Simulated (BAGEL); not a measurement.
# C2H2BrCl (1-bromo-1-chloroethene) at RI-MP2/cc-pVDZ (density fitting with qzvpp-jkfit)

What is the energy change on altering one bond length of C2H2BrCl (1-bromo-1-chloroethene) at RI-MP2/cc-pVDZ (density fitting with qzvpp-jkfit)? 

Program for the calculation: BAGEL 1.2.2.

4 further runs of the same task are left out: 3 that didn't finish, 1 set aside as unsound or not needed.

### 1 The molecule

C2H2BrCl has 6 atoms, charge 0, and is taken as a singlet. SMILES: `C=C(Cl)Br`. Geometry: relaxed at PBE0-D4/def2-TZVP.

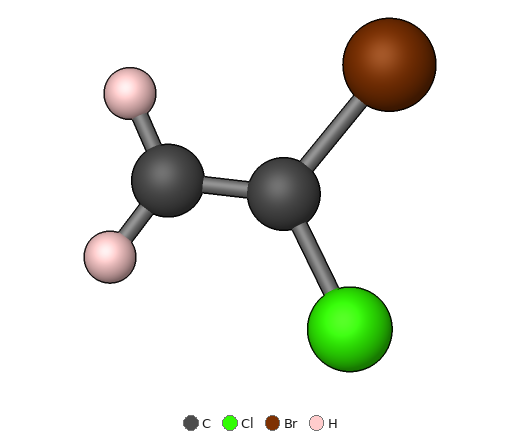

The structure, seen from a chosen angle (carbon dark grey, chlorine green, bromine brown, hydrogen pink).

### 2 The energy at RI-MP2/cc-pVDZ (density fitting with qzvpp-jkfit)

The input, job.json:

```json
{ "bagel" : [

{
  "title" : "molecule",
  "basis" : "cc-pvdz.json",
  "df_basis" : "qzvpp-jkfit",
  "angstrom" : true,
  "geometry" : [
    { "atom" : "C", "xyz" : [       0.535600,       0.240500,       0.540000 ] },
    { "atom" : "C", "xyz" : [      -0.350100,      -0.135400,      -0.365200 ] },
    { "atom" : "Cl", "xyz" : [      -1.472200,       0.945300,      -1.078100 ] },
    { "atom" : "Br", "xyz" : [      -0.474800,      -1.911600,      -0.973000 ] },
    { "atom" : "H", "xyz" : [       1.226200,      -0.474700,       0.964800 ] },
    { "atom" : "H", "xyz" : [       0.577400,       1.271900,       0.865300 ] }
  ]
},

{ "title" : "hf" },

{ "title" : "mp2", "ncore" : 16 }

]}
```

The basis set cc-pVDZ is read from a file made from the Basis Set Exchange's data (not shown).

On the command line:

```sh
$ BAGEL_NUM_THREADS=1 BAGEL job.json > job.out
```

Output:

```text
* using 1 threads per process

  ===============================================================
  ===============================================================

  *** Geometry ***

  { "atom" : "C", "xyz" : [      1.012137,      0.454479,      1.020452 ] },
  { "atom" : "C", "xyz" : [     -0.661593,     -0.255869,     -0.690128 ] },
  { "atom" : "Cl", "xyz" : [     -2.782055,      1.786358,     -2.037314 ] },
  { "atom" : "Br", "xyz" : [     -0.897242,     -3.612400,     -1.838704 ] },
  { "atom" : "H", "xyz" : [      2.317182,     -0.897053,      1.823208 ] },
  { "atom" : "H", "xyz" : [      1.091128,      2.403543,      1.635180 ] },

  Number of auxiliary basis functions:      580

  Since a DF basis is specified, we compute 2- and 3-index integrals:
    o Being stored without compression. Storage requirement is 0.032 GB

  Number of basis functions:       83
  Number of electrons      :       66

    * METHOD: MOLECULE                             0.36

  *** RHF ***

  === Nuclear Repulsion ===
   294.5317722256

      * DIIS with orbital gradients will be used.

  === RHF iteration (cc-pvdz.json) ===
      0      -3108.65166927          0.01206481           0.11
      1      -3108.72644711          0.00732939           0.11
      2      -3108.75266041          0.00168392           0.11
      3      -3108.75513428          0.00060912           0.10
      4      -3108.75543763          0.00019508           0.11
      5      -3108.75548425          0.00007078           0.11
      6      -3108.75549139          0.00002114           0.11
      7      -3108.75549194          0.00000563           0.11
      8      -3108.75549199          0.00000164           0.11
      9      -3108.75549200          0.00000075           0.11
     10      -3108.75549200          0.00000024           0.10
     11      -3108.75549200          0.00000007           0.10
     12      -3108.75549200          0.00000002           0.11
     13      -3108.75549200          0.00000001           0.11
    * SCF iteration converged.

    * Permanent dipole moment:
           (   -0.428428,    -0.149171,    -0.428782) a.u.

    * METHOD: HF                                   1.75

  *** RHF ***

  === Nuclear Repulsion ===
   294.5317722256

      * DIIS with orbital gradients will be used.

  === RHF iteration (cc-pvdz.json) ===
      0      -3108.75549200          0.00000000           0.11
    * SCF iteration converged.

    * Permanent dipole moment:
           (   -0.428428,    -0.149171,    -0.428782) a.u.

  === DF-MP2 calculation ===

    * freezing 16 orbitals
    * 3-index integral transformation done
    * assembly done

      MP2 correlation energy:   -0.5325323125      0.05

      MP2 total energy:       -3109.2880243106

    * METHOD: MP2                                  0.27

  ===============================================================
```

Wall time 2.5 s (1 thread of Arm Neoverse V1, shared host); peak memory 0.15 GiB.

### 3 The distorted shape

The input, input.json:

```json
{ "bagel": [

{
  "title": "molecule",
  "basis": "cc-pvdz.json",
  "df_basis": "qzvpp-jkfit",
  "angstrom": "true",
  "geometry": [
    { "atom": "C", "xyz": [       0.190320,       0.598079,       0.327612 ] },
    { "atom": "C", "xyz": [      -0.695380,       0.222179,      -0.577588 ] },
    { "atom": "Cl", "xyz": [      -1.817480,       1.302879,      -1.290488 ] },
    { "atom": "Br", "xyz": [      -0.820080,      -1.554021,      -1.185388 ] },
    { "atom": "H", "xyz": [       1.226200,      -0.474700,       0.964800 ] },
    { "atom": "H", "xyz": [       0.232120,       1.629479,       0.652912 ] }
  ]
},

{ "title": "hf" },

{ "title": "mp2", "ncore": 16 }

]}
```

The basis set cc-pVDZ is read from a file made from the Basis Set Exchange's data (not shown).

On the command line:

```sh
$ BAGEL_NUM_THREADS=1 BAGEL input.json > input.out
```

Output:

```text
* using 1 threads per process

  ===============================================================
  ===============================================================

  *** Geometry ***

  { "atom" : "C", "xyz" : [      0.359653,      1.130206,      0.619097 ] },
  { "atom" : "C", "xyz" : [     -1.314078,      0.419857,     -1.091483 ] },
  { "atom" : "Cl", "xyz" : [     -3.434539,      2.462084,     -2.438669 ] },
  { "atom" : "Br", "xyz" : [     -1.549727,     -2.936674,     -2.240059 ] },
  { "atom" : "H", "xyz" : [      2.317182,     -0.897053,      1.823208 ] },
  { "atom" : "H", "xyz" : [      0.438643,      3.079269,      1.233825 ] },

  Number of auxiliary basis functions:      580

  Since a DF basis is specified, we compute 2- and 3-index integrals:
    o Being stored without compression. Storage requirement is 0.032 GB

  Number of basis functions:       83
  Number of electrons      :       66

    * METHOD: MOLECULE                             0.37

  *** RHF ***

  === Nuclear Repulsion ===
   292.5039262405

      * DIIS with orbital gradients will be used.

  === RHF iteration (cc-pvdz.json) ===
      0      -3108.57516616          0.01035690           0.11
      1      -3108.64347882          0.00588160           0.11
      2      -3108.66205566          0.00158637           0.11
      3      -3108.66436132          0.00048419           0.11
      4      -3108.66453993          0.00014632           0.11
      5      -3108.66456393          0.00005806           0.11
      6      -3108.66456836          0.00002224           0.11
      7      -3108.66456898          0.00000585           0.11
      8      -3108.66456903          0.00000216           0.11
      9      -3108.66456903          0.00000119           0.11
     10      -3108.66456903          0.00000035           0.11
     11      -3108.66456903          0.00000010           0.11
     12      -3108.66456903          0.00000004           0.11
     13      -3108.66456903          0.00000001           0.11
     14      -3108.66456903          0.00000000           0.11
    * SCF iteration converged.

    * Permanent dipole moment:
           (   -0.362339,    -0.175997,    -0.376536) a.u.

    * METHOD: HF                                   1.89

  *** RHF ***

  === Nuclear Repulsion ===
   292.5039262405

      * DIIS with orbital gradients will be used.

  === RHF iteration (cc-pvdz.json) ===
      0      -3108.66456903          0.00000000           0.11
    * SCF iteration converged.

    * Permanent dipole moment:
           (   -0.362339,    -0.175998,    -0.376537) a.u.

  === DF-MP2 calculation ===

    * freezing 16 orbitals
    * 3-index integral transformation done
    * assembly done

      MP2 correlation energy:   -0.5428603413      0.05

      MP2 total energy:       -3109.2074293752

    * METHOD: MP2                                  0.28

  ===============================================================
```

It took 2.7 s on 1 thread of Arm Neoverse V1, shared host; peak memory 0.15 GiB.

### 4 What came out

At RI-MP2/cc-pVDZ (density fitting with qzvpp-jkfit), 16 core orbitals frozen:

```
                                                         quantity           value
                                        first shape: total energy  -3109.28802 Eh
        first shape: correlation energy (16 core orbitals frozen)      -532.5 mEh
                                    distorted shape: total energy  -3109.20743 Eh
    distorted shape: correlation energy (16 core orbitals frozen)      -542.9 mEh
energy change with the C1–H5 bond stretched from 1.081 to 1.622 Å        2.193 eV
```

One bond (distorted shape) is far stretched, which a spin-restricted single reference describes badly; perturbation theory on it can break down and give far too much correlation. With the C1–H5 bond stretched from 1.081 to 1.622 Å the energy rises by 2.19 eV (212 kJ/mol). The first shape isn't relaxed at this level, so the change isn't measured from a minimum. A restricted reference can't describe the breaking bond well at this length.
